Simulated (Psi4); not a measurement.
**DSD-PBEP86/def2-TZVP (density fitting for correlation) run of C2H4B− (SMILES [BH3-]C#C)**

What is the vertical singlet–triplet gap of C2H4B− at DSD-PBEP86/def2-TZVP (density fitting for correlation)? 

Program for the calculation: Psi4 1.11.

## Step 1: The structure to begin with

C2H4B− has 7 atoms, charge -1, and is taken as a singlet. As SMILES, `[BH3-]C#C`. The coordinates come from a GFN2-xTB relaxation.

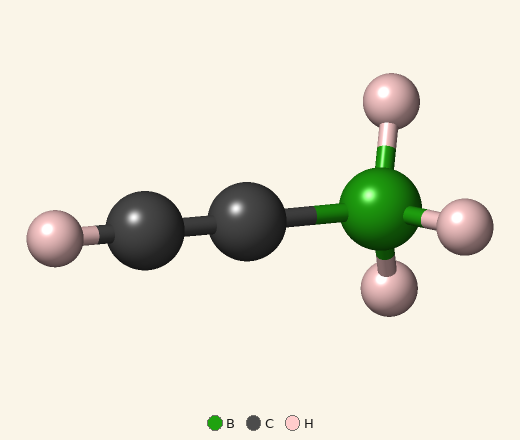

Viewed from a chosen angle; boron green, carbon dark grey, hydrogen pink.

## Step 2: A single-point energy at DSD-PBEP86/def2-TZVP (density fitting for correlation)

input.dat reads:

```
memory 1.6 GB

molecule molecule1 {
  -1 1
  B     -0.762590     0.586710    -0.252460
  C      0.441630    -0.346170     0.145280
  C      1.367110    -1.053930     0.452870
  H     -1.743190    -0.103170    -0.531940
  H     -0.449000     1.267510    -1.228590
  H     -1.037060     1.326040     0.692310
  H      2.183100    -1.676990     0.722530
  symmetry c1
  no_reorient
  no_com
}

set {
  basis                def2-TZVP
  reference            rks
  puream               true
  e_convergence        1e-09
  d_convergence        1e-08
  scf_type             pk
  dft_radial_points    99
  dft_spherical_points 590
  num_frozen_docc      3
}

E, wfn = energy('dsd-pbep86', return_wfn=True)
```

Run with:

```
$ psi4 -n 1 input.dat output.dat
```

output.dat:

```text
[...]
  Running in c1 symmetry.
[...]
  Nuclear repulsion =   51.234109945090502
[...]
  Multiplicity = 1
[...]
  Nalpha       = 11
  Nbeta        = 11
[...]
    Number of basis functions: 117
[...]
   @RKS iter   1:  -102.80984291418829   -9.13123e-01   4.88236e-03 ADIIS/DIIS
[...]
   @RKS iter  10:  -103.01954739491492   -1.10845e-11   4.93236e-09 DIIS
[...]
    Orbital Energies [Eh]
    ---------------------
    Doubly Occupied:
       1A    -10.647505     2A    -10.636708     3A     -7.017830
       4A     -0.724650     5A     -0.494319     6A     -0.428918
       7A     -0.246423     8A     -0.211878     9A     -0.211779
      10A     -0.132921    11A     -0.132913
[...]
  @RKS Final Energy:  -103.01954739491492
   => Energetics <=
    Nuclear Repulsion Energy =             51.2341099450905020
    One-Electron Energy =                -243.3564974968049341
    Two-Electron Energy =                  93.8218858558533952
    DFT Exchange-Correlation Energy =      -4.7190456990538845
    Empirical Dispersion Energy =           0.0000000000000000
    VV10 Nonlocal Energy =                  0.0000000000000000
    Total Energy =                       -103.0195473949149232
[...]
 Multipole Moments:
 ------------------------------------------------------------------------------------
     Multipole            Electronic (a.u.)      Nuclear  (a.u.)        Total (a.u.)
 ------------------------------------------------------------------------------------
 L = 1.  Multiply by 2.5417464519 to convert [e a0] to [Debye]
 Dipole X            :        -10.6025997           11.3257712            0.7231715
 Dipole Y            :          8.2419690           -8.7941429           -0.5521738
 Dipole Z            :         -3.5042564            3.7433774            0.2391209
 Magnitude           :                                                    0.9407719
[...]
```

Wall time 14 s (1 thread of Intel Xeon 6975P-C (Granite Rapids), shared host); peak memory 0.7 GiB.

## Step 3: The triplet

calc.in reads:

```
memory 1600 MB

molecule m {
  -1 3
  B     -0.762590     0.586710    -0.252460
  C      0.441630    -0.346170     0.145280
  C      1.367110    -1.053930     0.452870
  H     -1.743190    -0.103170    -0.531940
  H     -0.449000     1.267510    -1.228590
  H     -1.037060     1.326040     0.692310
  H      2.183100    -1.676990     0.722530
  symmetry c1
  no_reorient
  no_com
}

set globals {
  basis def2-TZVP
  reference uks
  puream true
  e_convergence 1e-09
  d_convergence 1e-08
  scf_type pk
  dft_radial_points 99
  dft_spherical_points 590
  num_frozen_docc 3
  maxiter 200
}

result, w = energy('dsd-pbep86', return_wfn=True)
```

Run with:

```
$ psi4 -n 1 calc.in calc.out
```

calc.out:

```text
[...]
  Running in c1 symmetry.
[...]
  Nuclear repulsion =   51.234109945090502
[...]
  Multiplicity = 3
[...]
  Nalpha       = 12
  Nbeta        = 10
[...]
    Number of basis functions: 117
[...]
   @UKS iter   1:  -102.52348840961847   -6.26768e-01   5.43476e-03 DIIS/ADIIS
[...]
   @UKS iter  70:  -102.82890883334905   -2.80949e-11   3.90928e-09 DIIS
[...]
   @S^2 Observed:                2.015413091E+00
[...]
    Orbital Energies [Eh]
    ---------------------
    Alpha Occupied:
       1A    -10.672507     2A    -10.645395     3A     -7.016700
       4A     -0.792380     5A     -0.518940     6A     -0.438422
       7A     -0.302850     8A     -0.257420     9A     -0.226732
      10A     -0.178298    11A     -0.152311    12A      0.052488
    Alpha Virtual:
      13A      0.264743    14A      0.272039    15A      0.302882
      16A      0.304855    17A      0.316140    18A      0.319262
      19A      0.397284    20A      0.442838    21A      0.449642
      22A      0.473756    23A      0.498584    24A      0.507574
      25A      0.554403    26A      0.590674    27A      0.597083
[...]
  @UKS Final Energy:  -102.82890883334905
   => Energetics <=
    Nuclear Repulsion Energy =             51.2341099450905020
    One-Electron Energy =                -242.9248486311953457
    Two-Electron Energy =                  93.5907790913349800
    DFT Exchange-Correlation Energy =      -4.7289492385791716
    Empirical Dispersion Energy =           0.0000000000000000
    VV10 Nonlocal Energy =                  0.0000000000000000
    Total Energy =                       -102.8289088333490469
[...]
 Multipole Moments:
 ------------------------------------------------------------------------------------
     Multipole            Electronic (a.u.)      Nuclear  (a.u.)        Total (a.u.)
 ------------------------------------------------------------------------------------
 L = 1.  Multiply by 2.5417464519 to convert [e a0] to [Debye]
 Dipole X            :        -10.5671560           11.3257712            0.7586152
 Dipole Y            :          8.2351256           -8.7941429           -0.5590173
 Dipole Z            :         -3.4905000            3.7433774            0.2528773
 Magnitude           :                                                    0.9756763
[...]
```

Wall time 1.7 min (1 thread of Intel Xeon 6975P-C (Granite Rapids), shared host); peak memory 0.7 GiB.

## Step 4: Outcome

Level: DSD-PBEP86/def2-TZVP (density fitting for correlation), 3 core orbitals frozen.

| quantity | value |
| --- | --- |
| singlet: total energy | -103.25435 Eh |
| singlet: HOMO energy (SCF part's orbitals) | -3.62 eV |
| singlet: LUMO energy (SCF part's orbitals) | 7.31 eV |
| singlet: HOMO–LUMO gap (to an unbound level, set by the basis) | 10.93 eV |
| triplet: total energy | -103.03632 Eh |
| triplet: HOMO energy (SCF part's orbitals) (highest over α and β) | 1.43 eV |
| triplet: LUMO energy (SCF part's orbitals) (lowest over α and β) | 4.04 eV |
| triplet: ⟨S²⟩ | 2.015 |
| vertical energy of the triplet above the singlet | 5.933 eV |

**Reading.** At this shape the triplet lies 5.93 eV (137 kcal/mol) above the singlet. For an anion a state so high probably lies above electron detachment. The HOMO (triplet) lies at positive energy, 1.43 eV; only total energies tell whether the electron is bound.
